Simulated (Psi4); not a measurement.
# One shape, several levels: TiI4 (SMILES [I][Ti]([I])([I])[I])

Wanted: a comparison of 4 runs (BLYP/def2-SVP, PBE/def2-SVP, SVWN5/def2-SVP, MP2/def2-SVP) of TiI4. 

The results are computed with Psi4 1.11.

13 further runs of the same task are left out: 13 that didn't finish.

## 1. The system as given

The species is TiI4 (5 atoms), meant as a singlet with charge 0. As SMILES, `[I][Ti]([I])([I])[I]`. The shape is that of a PBE0-D4/def2-TZVP optimisation.

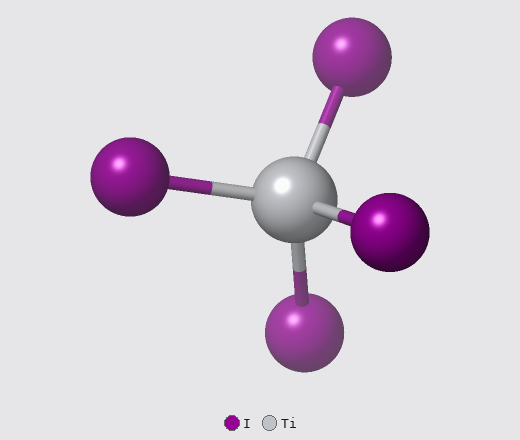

The structure, seen from a chosen angle (iodine purple, titanium light grey).

## 2. A single-point energy at BLYP/def2-SVP (core potential) (run 1)

Contents of i4ti.inp:

```
memory 1600 mb

molecule geom {
  0 1
  I     -2.20253249     0.02785456     4.23599118
  Ti     0.00000000     0.00000000     0.00000000
  I      4.06408280    -2.48313792     0.33569095
  I     -2.84039065    -2.02911232    -3.25733982
  I      0.97885924     4.48439568    -1.31432342
  units bohr
  symmetry c1
  no_reorient
  no_com
}

set globals {
  basis                def2-SVP
  puream               true
  e_convergence        1e-09
  d_convergence        1e-08
  scf_type             pk
  dft_radial_points    99
  dft_spherical_points 590
}

e_tot, wfn = energy('blyp', return_wfn=True)
oeprop(wfn, 'MAYER_INDICES', 'MULLIKEN_CHARGES', 'WIBERG_LOWDIN_INDICES', title='BLYP')
```

Command:

```bash
$ psi4 -n 1 i4ti.inp i4ti.out
```

i4ti.out:

```text
[...]
    !!!  WARNING: ECP capability is in beta. Please check occupations closely.  !!!
[...]
  Running in c1 symmetry.
[...]
  Nuclear repulsion =  941.760767874426506
[...]
  Multiplicity = 1
[...]
  Nalpha       = 61
  Nbeta        = 61
[...]
    Number of basis functions: 135
[...]
   @RKS iter   1: -2039.22894183796370   -9.56181e+00   9.10165e-03 DIIS/ADIIS
[...]
   @RKS iter  15: -2040.21227466411415   -2.52385e-11   4.01199e-09 DIIS
[...]
  @RKS Final Energy: -2040.21227466411415
   => Energetics <=
    Nuclear Repulsion Energy =            941.7607678744265058
    One-Electron Energy =               -5116.5722151070340260
    Two-Electron Energy =                2265.4682213889568629
    DFT Exchange-Correlation Energy =    -130.8690488204631208
    Empirical Dispersion Energy =           0.0000000000000000
    VV10 Nonlocal Energy =                  0.0000000000000000
    Total Energy =                      -2040.2122746641141475
[...]
 Multipole Moments:
 ------------------------------------------------------------------------------------
     Multipole            Electronic (a.u.)      Nuclear  (a.u.)        Total (a.u.)
 ------------------------------------------------------------------------------------
 L = 1.  Multiply by 2.5417464519 to convert [e a0] to [Debye]
 Dipole X            :         -0.0004608            0.0004725            0.0000117
 Dipole Y            :         -0.0000005            0.0000000           -0.0000005
 Dipole Z            :         -0.0004856            0.0004723           -0.0000133
 Magnitude           :                                                    0.0000178
[...]
```

Wall time 18 s (1 thread of Intel Xeon 6975P-C (Granite Rapids), shared host); peak memory 0.99 GiB.

## 3. Energy and gradient at PBE/def2-SVP (core potential) (run 2)

Contents of i4ti.json:

```json
{
 "schema_name": "qcschema_input",
 "schema_version": 1,
 "molecule": {
  "schema_name": "qcschema_molecule",
  "schema_version": 2,
  "symbols": ["I", "Ti", "I", "I", "I"],
  "geometry": [-2.20253249, 0.02785456, 4.23599118, 0.0, 0.0, 0.0, 4.0640828, -2.48313792, 0.33569095, -2.84039065, -2.02911232, -3.25733982, 0.97885924, 4.48439568, -1.31432342],
  "molecular_charge": 0,
  "molecular_multiplicity": 1,
  "fix_symmetry": "c1"
 },
 "driver": "gradient",
 "model": {
  "method": "pbe",
  "basis": "def2-SVP"
 },
 "keywords": {
  "reference": "rks",
  "puream": true,
  "e_convergence": 1e-09,
  "d_convergence": 1e-08,
  "scf_type": "pk",
  "dft_radial_points": 99,
  "dft_spherical_points": 590
 }
}
```

Command:

```bash
$ psi4 --qcschema i4ti.json -n 1 --memory 1600MB
```

stdout:

```text
[...]
    !!!  WARNING: ECP capability is in beta. Please check occupations closely.  !!!
[...]
  Running in c1 symmetry.
[...]
  Nuclear repulsion =  941.760767874426620
[...]
  Multiplicity = 1
[...]
  Nalpha       = 61
  Nbeta        = 61
[...]
    Number of basis functions: 135
[...]
   @RKS iter   1: -2039.24672262001218   -9.63115e+00   8.79122e-03 DIIS/ADIIS
[...]
   @RKS iter  16: -2040.14630454739518   -7.11680e-11   2.57503e-09 DIIS
[...]
  @RKS Final Energy: -2040.14630454739518
   => Energetics <=
    Nuclear Repulsion Energy =            941.7607678744266195
    One-Electron Energy =               -5116.4419999742849541
    Two-Electron Energy =                2265.3157005725652198
    DFT Exchange-Correlation Energy =    -130.7807730201024299
    Empirical Dispersion Energy =           0.0000000000000000
    VV10 Nonlocal Energy =                  0.0000000000000000
    Total Energy =                      -2040.1463045473951752
[...]
  -Total Gradient:
     Atom            X                  Y                   Z
    ------   -----------------  -----------------  -----------------
       1        0.002662435194    -0.000054853157    -0.005132167156
       2        0.000009847004    -0.000003144605    -0.000020040779
       3       -0.004975379422     0.003028002269    -0.000430576372
       4        0.003455823640     0.002478949326     0.003983549868
       5       -0.001215540811    -0.005471881043     0.001591683919
[...]
```

The result, in JSON:

```text
{
 "driver": "gradient",
 "model": {
  "method": "pbe",
  "basis": "def2-SVP"
 },
 "success": true,
 "return_result": [0.002662435193979351, -5.4853157069989825e-05, -0.005132167155978473, 9.847003797789757e-06, -3.144605374553029e-06, -2.0040778726021297e-05, -0.004975379421620213, 0.0030280022691533404, -0.00043057637169671703, 0.003455823639629943, 0.002478949326344626, 0.003983549868024933, -0.0012155408110314306, -0.00547188104304569, 0.0015916839192210291],
 "properties": {
  "calcinfo_nbasis": 135,
  "calcinfo_nmo": 135,
  "calcinfo_nalpha": 61,
  "calcinfo_nbeta": 61,
  "calcinfo_natom": 5,
  "nuclear_repulsion_energy": 941.7607678744266,
  "return_energy": -2040.1463045473952,
  "return_gradient": [0.002662435193979351, -5.4853157069989825e-05, -0.005132167155978473, 9.847003797789757e-06, -3.144605374553029e-06, -2.0040778726021297e-05, -0.004975379421620213, 0.0030280022691533404, -0.00043057637169671703, 0.003455823639629943, 0.002478949326344626, 0.003983549868024933, -0.0012155408110314306, -0.00547188104304569, 0.0015916839192210291],
  "scf_one_electron_energy": -5116.441999974285,
  "scf_two_electron_energy": 2265.315700572565,
  "scf_xc_energy": -130.78077302010243,
  "scf_dipole_moment": [2.9989519634288087e-07, -1.1410769540226573e-06, -1.6697969680568026e-05],
  "scf_total_energy": -2040.1463045473952,
  "scf_total_gradient": [0.002662435193979351, -5.4853157069989825e-05, -0.005132167155978473, 9.847003797789757e-06, -3.144605374553029e-06, -2.0040778726021297e-05, -0.004975379421620213, 0.0030280022691533404, -0.00043057637169671703, 0.003455823639629943, 0.002478949326344626, 0.003983549868024933, -0.0012155408110314306, -0.00547188104304569, 0.0015916839192210291],
  "scf_iterations": 16
 }
}
```

Wall time 58 s (1 thread of Intel Xeon 6975P-C (Granite Rapids), shared host); peak memory 0.98 GiB.

Run 3 isn't shown in full; the table further down has it.

## 4. A single-point energy at MP2/def2-SVP (core potential) (run 4)

Contents of job.json:

```json
{
  "schema_name": "qcschema_input",
  "schema_version": 1,
  "molecule": {
    "schema_name": "qcschema_molecule",
    "schema_version": 2,
    "symbols": ["I", "Ti", "I", "I", "I"],
    "geometry": [-2.20253249, 0.02785456, 4.23599118, 0.0, 0.0, 0.0, 4.0640828, -2.48313792, 0.33569095, -2.84039065, -2.02911232, -3.25733982, 0.97885924, 4.48439568, -1.31432342],
    "molecular_charge": 0,
    "molecular_multiplicity": 1,
    "fix_symmetry": "c1"
  },
  "driver": "energy",
  "model": {
    "method": "mp2",
    "basis": "def2-SVP"
  },
  "keywords": {
    "puream": true,
    "e_convergence": 1e-09,
    "d_convergence": 1e-08,
    "scf_type": "pk",
    "num_frozen_docc": 21,
    "mp2_type": "conv"
  }
}
```

Command:

```bash
$ psi4 --qcschema job.json -n 1 --memory 1600MB
```

stdout:

```text
[...]
    !!!  WARNING: ECP capability is in beta. Please check occupations closely.  !!!
[...]
  Running in c1 symmetry.
[...]
  Nuclear repulsion =  941.760767874426620
[...]
  Multiplicity = 1
[...]
  Nalpha       = 61
  Nbeta        = 61
[...]
    Number of basis functions: 135
[...]
   @RHF iter   1: -2034.56430459477110   -1.33354e+01   6.88033e-03 DIIS/ADIIS
[...]
   @RHF iter  15: -2035.09160834935483   -1.01863e-10   8.26356e-09 DIIS
[...]
  @RHF Final Energy: -2035.09160834935483
   => Energetics <=
    Nuclear Repulsion Energy =            941.7607678744266195
    One-Electron Energy =               -5110.3336735254833911
    Two-Electron Energy =                2133.4812973017023978
    Total Energy =                      -2035.0916083493548285
[...]
 Multipole Moments:
 ------------------------------------------------------------------------------------
     Multipole            Electronic (a.u.)      Nuclear  (a.u.)        Total (a.u.)
 ------------------------------------------------------------------------------------
 L = 1.  Multiply by 2.5417464519 to convert [e a0] to [Debye]
 Dipole X            :          0.0000565           -0.0000542            0.0000023
 Dipole Y            :         -0.0000013            0.0000000           -0.0000013
 Dipole Z            :          0.0000318           -0.0000542           -0.0000224
 Magnitude           :                                                    0.0000226
[...]
	SCS-MP2 Total Energy (a.u.)        : -2035.86778612000649
	SOS-MP2 Total Energy (a.u.)        : -2035.77315773214809
	SCSN-MP2 Total Energy (a.u.)       : -2035.59124623724711
[...]
	SOS-PI-MP2 Total Energy (a.u.)     : -2035.88674929594708
[...]
	MP2 Total Energy (a.u.)            : -2035.94345133192451
[...]
```

The result, in JSON:

```text
{
 "driver": "energy",
 "model": {
  "method": "mp2",
  "basis": "def2-SVP"
 },
 "success": true,
 "return_result": -2035.9434513319245,
 "properties": {
  "calcinfo_nbasis": 135,
  "calcinfo_nmo": 135,
  "calcinfo_nalpha": 61,
  "calcinfo_nbeta": 61,
  "calcinfo_natom": 5,
  "nuclear_repulsion_energy": 941.7607678744266,
  "return_energy": -2035.9434513319245,
  "scf_one_electron_energy": -5110.333673525483,
  "scf_two_electron_energy": 2133.4812973017024,
  "scf_dipole_moment": [2.290606510468862e-06, -1.2947192048196055e-06, -2.2414546168192384e-05],
  "scf_total_energy": -2035.0916083493548,
  "scf_iterations": 15,
  "mp2_same_spin_correlation_energy": -0.2838851635751632,
  "mp2_opposite_spin_correlation_energy": -0.5679578189944148,
  "mp2_singles_energy": 0.0,
  "mp2_doubles_energy": -0.8518429825695779,
  "mp2_correlation_energy": -0.8518429825696785,
  "mp2_total_energy": -2035.9434513319245
 }
}
```

Wall time 25 s (1 thread of Intel Xeon 6975P-C (Granite Rapids), shared host); peak memory 1.1 GiB.

## 5. Overview of the runs

```
run                            level      task                 properties   energy (Eh)  dipole moment (D)  HOMO energy (eV)  LUMO energy (eV)  wall time
  1   BLYP/def2-SVP (core potential)    energy  (mayer, mulliken, wiberg)  -2040.212275               0.00             -6.38             -4.09       18 s
  2    PBE/def2-SVP (core potential)  gradient                          –  -2040.146305               0.00             -6.62             -4.30       58 s
  3  SVWN5/def2-SVP (core potential)  gradient                          –  -2036.772759               0.00             -6.78             -4.49       55 s
  4    MP2/def2-SVP (core potential)    energy                          –  -2035.943451                  –            -10.06             -0.47       25 s
```

## 6. Results

| quantity | value |
| --- | --- |
| run 4: total energy | -2035.94345 Eh |
| run 4: HOMO energy (Hartree–Fock orbitals) | -10.06 eV |
| run 4: LUMO energy (Hartree–Fock orbitals) | -0.47 eV |
| run 4: HOMO–LUMO gap (Hartree–Fock orbitals) | 9.59 eV |
| run 4: correlation energy (21 core orbitals frozen) | -851.8 mEh |

**Reading.** Over runs 1, 2, 3 the HOMO–LUMO gap runs from 2.28 eV (SVWN5/def2-SVP) to 2.32 eV (PBE/def2-SVP). Totals of different functionals can't be ranked against each other. All runs together took 2.6 min, the longest 58 s.
